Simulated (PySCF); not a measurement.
SnH$_{3}$F: geometry relaxation

SnH$_{3}$F, computed with HFLYP/DZP, RKS (PySCF 2.14.0).

The atoms were displaced at random from an optimised geometry. Figures and captions count atoms from 1; the log counts them from 0 in places.

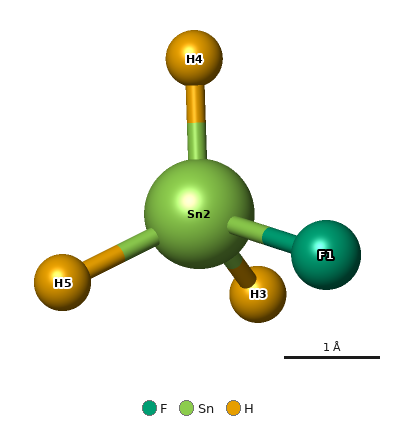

Fig. 1: The input geometry (ball-and-stick view, seen at a tilt; atoms are numbered from 1 in the order of the input). Sticks mark near contacts.

**The input (calc.py)**
```python
# [F][SnH3]
from pyscf import gto, dft
from pyscf.geomopt.geometric_solver import kernel as optimise

system = gto.M(
    atom='''
F     -1.279850     0.743223     1.066217
Sn     0.128271    -0.164736    -0.146638
H     -0.518030     0.034812    -1.630436
H      0.314226    -1.650525     0.510802
H      1.487172     0.879803     0.127289
''',
    max_memory=1860,
    basis='dzp',
    verbose=3,
    charge=0,
)

calc0 = dft.RKS(system)
calc0.xc = 'hflyp'
converged, mol_eq = optimise(calc0, maxsteps=100)
print('converged:', converged)
print(mol_eq.tostring())

calc0.reset(mol_eq)
system = mol_eq
calc0.kernel()
energy = calc0.e_tot
print('E = %.10f Eh' % energy)
```

Run as:
```bash
OMP_NUM_THREADS=1 python calc.py
```

**The program's output**
```
#|     Arguments passed to driver run_optimizer():      |#
customengine              <pyscf.geomopt.geometric_solver.PySCFEngine object>
maxiter                   100
----------------------------------------------------------
Custom engine selected.
Bonds will be generated from interatomic distances less than 1.20 times sum of covalent radii
15 internal coordinates being used (instead of 15 Cartesians)
Internal coordinate system (atoms numbered from 1):
Distance 1-2
Distance 2-3
Distance 2-4
Distance 2-5
Angle 1-2-3
Angle 1-2-4
Angle 1-2-5
Angle 3-2-4
Angle 3-2-5
Angle 4-2-5
Translation-X 1-5
Translation-Y 1-5
Translation-Z 1-5
Rotation-A 1-5
Rotation-B 1-5
Rotation-C 1-5
<class 'geometric.internal.Distance'> : 4
<class 'geometric.internal.Angle'> : 6
<class 'geometric.internal.TranslationX'> : 1
<class 'geometric.internal.TranslationY'> : 1
<class 'geometric.internal.TranslationZ'> : 1
<class 'geometric.internal.RotationA'> : 1
<class 'geometric.internal.RotationB'> : 1
<class 'geometric.internal.RotationC'> : 1
> ===== Optimization Info: ====
> Job type: Energy minimization
> Maximum number of optimization cycles: 100
> Initial / maximum trust radius (Angstrom): 0.100 / 0.300
> Convergence Criteria:
> Will converge when all 5 criteria are reached:
>  |Delta-E| < 1.00e-06
>  RMS-Grad  < 3.00e-04
>  Max-Grad  < 4.50e-04
>  RMS-Disp  < 1.20e-03
>  Max-Disp  < 1.80e-03
> === End Optimization Info ===

Geometry optimization cycle 1
Cartesian coordinates (Angstrom)
 Atom        New coordinates             dX        dY        dZ
   F  -1.279850   0.743223   1.066217    0.000000  0.000000  0.000000
  Sn   0.128271  -0.164736  -0.146638    0.000000  0.000000  0.000000
   H  -0.518030   0.034812  -1.630436    0.000000  0.000000  0.000000
   H   0.314226  -1.650525   0.510802    0.000000  0.000000  0.000000
   H   1.487172   0.879803   0.127289   -0.000000  0.000000  0.000000

WARN: Mole.unit (angstrom) is changed to Bohr

converged SCF energy = -6121.71730872975
--------------- RKS_Scanner gradients ---------------
         x                y                z
0 F    -0.0434432488     0.0303898180     0.0382252934
1 Sn     0.0114238645    -0.0445328513    -0.0374358869
2 H    -0.0077443055     0.0053159542    -0.0192434515
3 H     0.0043089502    -0.0203427760     0.0104961132
4 H     0.0354514886     0.0291750829     0.0079477009
----------------------------------------------
cycle 1: E = -6121.71730873  dE = -6121.72  norm(grad) = 0.104687
Step    0 : Gradient = 4.682e-02/6.536e-02 (rms/max) Energy = -6121.7173087298
Hessian Eigenvalues: 5.00000e-02 5.00000e-02 5.00000e-02 ... 1.60000e-01 1.60000e-01 1.60000e-01

Geometry optimization cycle 2
Cartesian coordinates (Angstrom)
 Atom        New coordinates             dX        dY        dZ
   F  -1.180563   0.679001   0.988161    0.099287 -0.064222 -0.078056
  Sn   0.129189  -0.128754  -0.123111    0.000918  0.035982  0.023527
   H  -0.498423   0.039284  -1.556595    0.019607  0.004472  0.073841
   H   0.294767  -1.564057   0.498388   -0.019459  0.086468 -0.012414
   H   1.386888   0.816993   0.120607   -0.100284 -0.062810 -0.006682
converged SCF energy = -6121.7396316477
--------------- RKS_Scanner gradients ---------------
         x                y                z
0 F    -0.0018139072     0.0025785690     0.0019534817
1 Sn    -0.0004483803    -0.0118001724    -0.0074473449
2 H     0.0014590212     0.0025486938     0.0040196806
3 H     0.0005464701     0.0047457437     0.0004273427
4 H     0.0002545271     0.0019288794     0.0010429816
----------------------------------------------
cycle 2: E = -6121.73963165  dE = -0.0223229  norm(grad) = 0.0161655
Step    1 : Displace = 9.984e-02/1.417e-01 (rms/max) Trust = 1.000e-01 (=) Grad = 7.229e-03/1.396e-02 (rms/max) E (change) = -6121.7396316477 (-2.232e-02) Quality = 0.820
Hessian Eigenvalues: 5.00000e-02 5.00000e-02 5.00000e-02 ... 1.60000e-01 1.60000e-01 1.99290e-01

Geometry optimization cycle 3
Cartesian coordinates (Angstrom)
 Atom        New coordinates             dX        dY        dZ
   F  -1.184943   0.673539   0.992900   -0.004380 -0.005461  0.004740
  Sn   0.128079  -0.103972  -0.107864   -0.001110  0.024781  0.015247
   H  -0.497450   0.025684  -1.564944    0.000973 -0.013600 -0.008349
   H   0.289572  -1.568892   0.490638   -0.005195 -0.004835 -0.007750
   H   1.396721   0.816017   0.116926    0.009833 -0.000976 -0.003682
converged SCF energy = -6121.74004655165
--------------- RKS_Scanner gradients ---------------
         x                y                z
0 F     0.0030432251    -0.0016009004    -0.0025565859
1 Sn    -0.0019142506     0.0026118812     0.0031233564
2 H    -0.0006956433     0.0018511826    -0.0023292628
3 H     0.0010957826    -0.0017574202     0.0021351389
4 H    -0.0015314182    -0.0011033154    -0.0003763433
----------------------------------------------
cycle 3: E = -6121.74004655  dE = -0.000414904  norm(grad) = 0.00777756
Step    2 : Displace = 1.671e-02/2.911e-02 (rms/max) Trust = 1.414e-01 (+) Grad = 3.478e-03/4.499e-03 (rms/max) E (change) = -6121.7400465517 (-4.149e-04) Quality = 0.876
Hessian Eigenvalues: 4.99998e-02 5.00000e-02 5.00000e-02 ... 1.60000e-01 1.87239e-01 2.39286e-01

Geometry optimization cycle 4
Cartesian coordinates (Angstrom)
 Atom        New coordinates             dX        dY        dZ
   F  -1.195643   0.675095   1.001708   -0.010699  0.001556  0.008807
  Sn   0.130370  -0.094541  -0.103665    0.002291  0.009431  0.004199
   H  -0.492810   0.005684  -1.557614    0.004640 -0.020000  0.007330
   H   0.281192  -1.563526   0.471743   -0.008381  0.005367 -0.018895
   H   1.409017   0.819565   0.115725    0.012295  0.003548 -0.001200
converged SCF energy = -6121.74018622255
--------------- RKS_Scanner gradients ---------------
         x                y                z
0 F    -0.0008870316    -0.0000200379     0.0004401811
1 Sn    -0.0008232531    -0.0002127601     0.0000787384
2 H     0.0005231886     0.0002339608     0.0000185615
3 H     0.0004300095     0.0004038967     0.0000289397
4 H     0.0007542506    -0.0004032709    -0.0005708569
----------------------------------------------
cycle 4: E = -6121.74018622  dE = -0.000139671  norm(grad) = 0.00185615
Step    3 : Displace = 1.675e-02/2.166e-02 (rms/max) Trust = 2.000e-01 (+) Grad = 8.301e-04/1.028e-03 (rms/max) E (change) = -6121.7401862226 (-1.397e-04) Quality = 0.913
Hessian Eigenvalues: 4.99991e-02 5.00000e-02 5.00000e-02 ... 1.64314e-01 1.82565e-01 2.75733e-01

Geometry optimization cycle 5
Cartesian coordinates (Angstrom)
 Atom        New coordinates             dX        dY        dZ
   F  -1.188551   0.677056   0.999725    0.007092  0.001961 -0.001983
  Sn   0.134003  -0.095751  -0.105634    0.003633 -0.001210 -0.001969
   H  -0.496261   0.001297  -1.556708   -0.003451 -0.004387  0.000906
   H   0.277314  -1.566325   0.468904   -0.003877 -0.002800 -0.002839
   H   1.405775   0.825903   0.121853   -0.003242  0.006338  0.006128
converged SCF energy = -6121.74021596043
--------------- RKS_Scanner gradients ---------------
         x                y                z
0 F    -0.0001170100    -0.0002041785    -0.0000603798
1 Sn    -0.0006634140    -0.0002257762    -0.0001302104
2 H     0.0001541920     0.0001629803     0.0001797510
3 H     0.0000769484     0.0001731136     0.0001350432
4 H     0.0005465785     0.0000955339    -0.0001284454
----------------------------------------------
cycle 5: E = -6121.74021596  dE = -2.97379e-05  norm(grad) = 0.00101401
Step    4 : Displace = 6.749e-03/9.443e-03 (rms/max) Trust = 2.828e-01 (+) Grad = 4.535e-04/7.128e-04 (rms/max) E (change) = -6121.7402159604 (-2.974e-05) Quality = 1.298
Hessian Eigenvalues: 4.99896e-02 5.00000e-02 5.00000e-02 ... 1.75637e-01 1.84902e-01 2.69811e-01

Geometry optimization cycle 6
Cartesian coordinates (Angstrom)
 Atom        New coordinates             dX        dY        dZ
   F  -1.184547   0.680873   1.000722    0.004004  0.003816  0.000998
  Sn   0.136224  -0.095742  -0.105933    0.002221  0.000009 -0.000299
   H  -0.496935  -0.003171  -1.557083   -0.000674 -0.004468 -0.000375
   H   0.276263  -1.568458   0.464940   -0.001052 -0.002133 -0.003964
   H   1.401518   0.828529   0.125873   -0.004257  0.002625  0.004020
converged SCF energy = -6121.74022019775
--------------- RKS_Scanner gradients ---------------
         x                y                z
0 F    -0.0003032081     0.0001836487     0.0002634294
1 Sn     0.0009477803     0.0001791425    -0.0001128886
2 H    -0.0000846500     0.0000435702    -0.0001456757
3 H    -0.0000054227    -0.0000269647     0.0000629600
4 H    -0.0005571400    -0.0003777389    -0.0000720207
----------------------------------------------
cycle 6: E = -6121.7402202  dE = -4.23732e-06  norm(grad) = 0.00127729
Step    5 : Displace = 4.892e-03/6.420e-03 (rms/max) Trust = 3.000e-01 (+) Grad = 5.712e-04/9.711e-04 (rms/max) E (change) = -6121.7402201977 (-4.237e-06) Quality = 0.621
Hessian Eigenvalues: 4.99103e-02 5.00000e-02 5.00000e-02 ... 1.77435e-01 1.98145e-01 2.67109e-01

Geometry optimization cycle 7
Cartesian coordinates (Angstrom)
 Atom        New coordinates             dX        dY        dZ
   F  -1.184099   0.680759   1.000449    0.000448 -0.000114 -0.000274
  Sn   0.135608  -0.095612  -0.105533   -0.000617  0.000129  0.000400
   H  -0.497140  -0.004208  -1.556543   -0.000205 -0.001037  0.000540
   H   0.275687  -1.568709   0.464004   -0.000576 -0.000251 -0.000936
   H   1.402602   0.829716   0.126358    0.001085  0.001187  0.000485
converged SCF energy = -6121.74022157369
--------------- RKS_Scanner gradients ---------------
         x                y                z
0 F     0.0001429924    -0.0000728120    -0.0001151528
1 Sn    -0.0001974864    -0.0000321924     0.0000688950
2 H    -0.0000205756    -0.0000300549     0.0000189524
3 H    -0.0000380638     0.0000198615    -0.0000260742
4 H     0.0001105452     0.0001168362     0.0000492798
----------------------------------------------
cycle 7: E = -6121.74022157  dE = -1.37595e-06  norm(grad) = 0.000341029
Step    6 : Displace = 1.125e-03/1.661e-03 (rms/max) Trust = 3.000e-01 (=) Grad = 1.525e-04/2.116e-04 (rms/max) E (change) = -6121.7402215737 (-1.376e-06) Quality = 0.701
Hessian Eigenvalues: 4.99175e-02 5.00000e-02 5.00000e-02 ... 1.79257e-01 2.25823e-01 2.89485e-01

Geometry optimization cycle 8
Cartesian coordinates (Angstrom)
 Atom        New coordinates             dX        dY        dZ
   F  -1.184671   0.680604   1.000644   -0.000572 -0.000155  0.000195
  Sn   0.135457  -0.095671  -0.105512   -0.000151 -0.000058  0.000021
   H  -0.496864  -0.003459  -1.556610    0.000276  0.000749 -0.000066
   H   0.276208  -1.568603   0.464575    0.000521  0.000106  0.000571
   H   1.402615   0.829018   0.125777    0.000013 -0.000698 -0.000581
converged SCF energy = -6121.74022177873
--------------- RKS_Scanner gradients ---------------
         x                y                z
0 F    -0.0000102618     0.0000015223     0.0000015299
1 Sn    -0.0000120026     0.0000161234    -0.0000304839
2 H     0.0000103646     0.0000019515     0.0000177416
3 H     0.0000015765    -0.0000199409     0.0000110397
4 H     0.0000077135     0.0000019903    -0.0000039627
----------------------------------------------
cycle 8: E = -6121.74022178  dE = -2.05036e-07  norm(grad) = 4.97033e-05
```

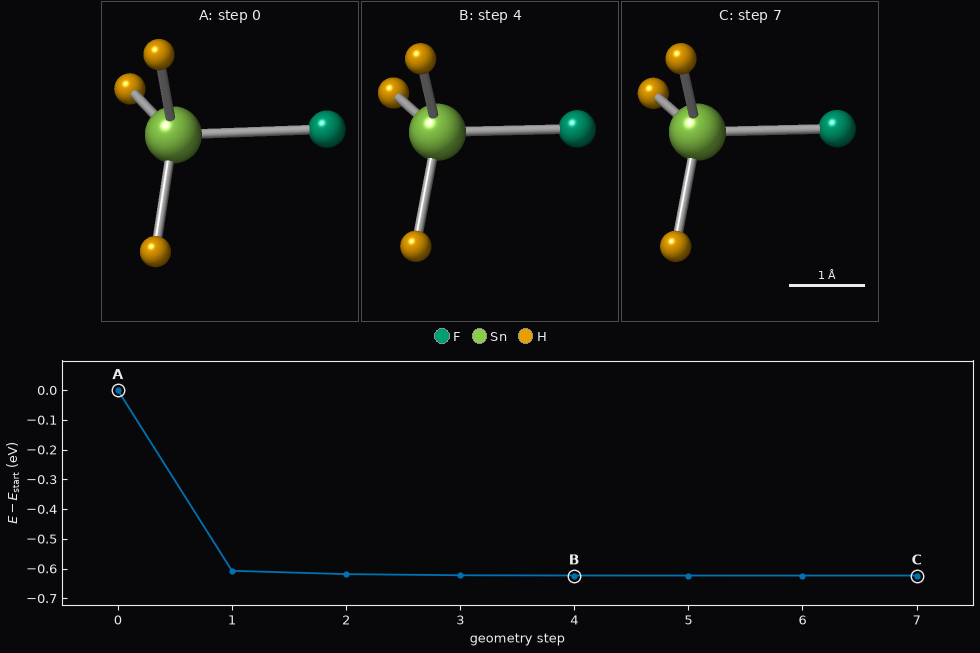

Fig. 2: Frames of the relaxation (ball-and-stick view, seen at a tilt) above the curves, on which the letters mark them (steps are counted from 0).

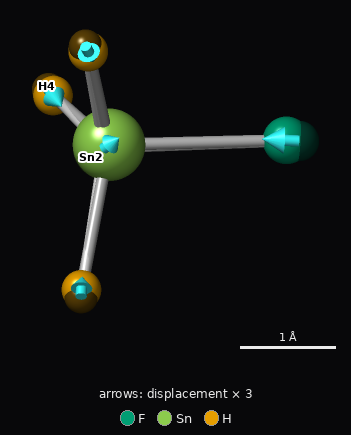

Fig. 3: Start (faint) and end (solid) with the displacements as teal arrows, magnified 3 times (ball-and-stick view, seen at a tilt). The two geometries are laid on each other by the best rigid fit. F1 moves most after the best rigid fit: 0.13 Å. By element the largest moves are F 0.13 Å, H 0.10 Å, Sn 0.08 Å. Among the contacts that change: F1–Sn2 2.068 → 1.889 Å, Sn2–H5 1.736 → 1.586 Å, Sn2–H4 1.635 → 1.586 Å, Sn2–H3 1.631 → 1.586 Å. Among the angles that change: H3–Sn2–H4 121.5° → 114.7°, F1–Sn2–H5 100.2° → 103.5°, H3–Sn2–H5 112.3° → 114.7°. After 7 geometry steps the energy has fallen by 0.623 eV. The largest force component goes from 2.3 to 0.0016 eV/Å. (Atoms are counted from 1 in the order of the input.)

```
Step    7 : Displace = 7.046e-04/9.157e-04 (rms/max) Trust = 3.000e-01 (=) Grad = 2.223e-05/3.651e-05 (rms/max) E (change) = -6121.7402217787 (-2.050e-07) Quality = 0.941
Hessian Eigenvalues: 4.99175e-02 5.00000e-02 5.00000e-02 ... 1.79257e-01 2.25823e-01 2.89485e-01
Converged! =D

converged: True
F          -1.18467060        0.68060394        1.00064395
Sn          0.13545676       -0.09567072       -0.10551218
H          -0.49686416       -0.00345855       -1.55660975
H           0.27620809       -1.56860297        0.46457453
H           1.40261525        0.82901791        0.12577687
converged SCF energy = -6121.74022177874
E = -6121.7402217787 Eh
```

**Trajectory as extended XYZ (Å, eV, eV/Å), 8 frames, from step=0 to step=7**
```
5
Properties=species:S:1:pos:R:3:forces:R:3 step=0 energy=-166580.41418
F    -1.2798    0.7432    1.0662    2.2339  -1.5627  -1.9656
Sn    0.1283   -0.1647   -0.1466   -0.5874   2.2900   1.9250
H    -0.5180    0.0348   -1.6304    0.3982  -0.2734   0.9895
H     0.3142   -1.6505    0.5108   -0.2216   1.0461  -0.5397
H     1.4872    0.8798    0.1273   -1.8230  -1.5002  -0.4087
5
Properties=species:S:1:pos:R:3:forces:R:3 step=1 energy=-166581.02161
F    -1.1806    0.6790    0.9882    0.0933  -0.1326  -0.1005
Sn    0.1292   -0.1288   -0.1231    0.0231   0.6068   0.3830
H    -0.4984    0.0393   -1.5566   -0.0750  -0.1311  -0.2067
H     0.2948   -1.5641    0.4984   -0.0281  -0.2440  -0.0220
H     1.3869    0.8170    0.1206   -0.0131  -0.0992  -0.0536
5
Properties=species:S:1:pos:R:3:forces:R:3 step=2 energy=-166581.03290
F    -1.1849    0.6735    0.9929   -0.1565   0.0823   0.1315
Sn    0.1281   -0.1040   -0.1079    0.0984  -0.1343  -0.1606
H    -0.4975    0.0257   -1.5649    0.0358  -0.0952   0.1198
H     0.2896   -1.5689    0.4906   -0.0563   0.0904  -0.1098
H     1.3967    0.8160    0.1169    0.0787   0.0567   0.0194
5
Properties=species:S:1:pos:R:3:forces:R:3 step=3 energy=-166581.03670
F    -1.1956    0.6751    1.0017    0.0456   0.0010  -0.0226
Sn    0.1304   -0.0945   -0.1037    0.0423   0.0109  -0.0040
H    -0.4928    0.0057   -1.5576   -0.0269  -0.0120  -0.0010
H     0.2812   -1.5635    0.4717   -0.0221  -0.0208  -0.0015
H     1.4090    0.8196    0.1157   -0.0388   0.0207   0.0294
5
Properties=species:S:1:pos:R:3:forces:R:3 step=4 energy=-166581.03751
F    -1.1886    0.6771    0.9997    0.0060   0.0105   0.0031
Sn    0.1340   -0.0958   -0.1056    0.0341   0.0116   0.0067
H    -0.4963    0.0013   -1.5567   -0.0079  -0.0084  -0.0092
H     0.2773   -1.5663    0.4689   -0.0040  -0.0089  -0.0069
H     1.4058    0.8259    0.1219   -0.0281  -0.0049   0.0066
5
Properties=species:S:1:pos:R:3:forces:R:3 step=5 energy=-166581.03763
F    -1.1845    0.6809    1.0007    0.0156  -0.0094  -0.0135
Sn    0.1362   -0.0957   -0.1059   -0.0487  -0.0092   0.0058
H    -0.4969   -0.0032   -1.5571    0.0044  -0.0022   0.0075
H     0.2763   -1.5685    0.4649    0.0003   0.0014  -0.0032
H     1.4015    0.8285    0.1259    0.0286   0.0194   0.0037
5
Properties=species:S:1:pos:R:3:forces:R:3 step=6 energy=-166581.03767
F    -1.1841    0.6808    1.0004   -0.0074   0.0037   0.0059
Sn    0.1356   -0.0956   -0.1055    0.0102   0.0017  -0.0035
H    -0.4971   -0.0042   -1.5565    0.0011   0.0015  -0.0010
H     0.2757   -1.5687    0.4640    0.0020  -0.0010   0.0013
H     1.4026    0.8297    0.1264   -0.0057  -0.0060  -0.0025
5
Properties=species:S:1:pos:R:3:forces:R:3 step=7 energy=-166581.03767
F    -1.1847    0.6806    1.0006    0.0005  -0.0001  -0.0001
Sn    0.1355   -0.0957   -0.1055    0.0006  -0.0008   0.0016
H    -0.4969   -0.0035   -1.5566   -0.0005  -0.0001  -0.0009
H     0.2762   -1.5686    0.4646   -0.0001   0.0010  -0.0006
H     1.4026    0.8290    0.1258   -0.0004  -0.0001   0.0002
```

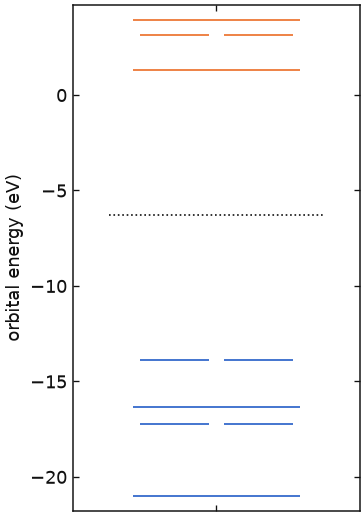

Fig. 4: Orbital energies near the frontier; the dotted line parts filled from empty levels, and levels within 0.02 eV of each other stand side by side. Highest filled −13.87 eV, lowest empty 1.30 eV, 15.17 eV apart.

**Key numbers**

```tsv
quantity	value
outcome	converged
total energy	−6121.740222 hartree
basis functions	78
HOMO	−13.87 eV
LUMO	1.30 eV
dipole moment	3.44 D
hardware	1 thread of Arm Neoverse V1, 24 GiB of memory available, shared host
wall time	82 s
peak memory	0.75 GiB
```

**Notes**

The record of the run, not the program, notes: no relativistic term for heavy atoms.
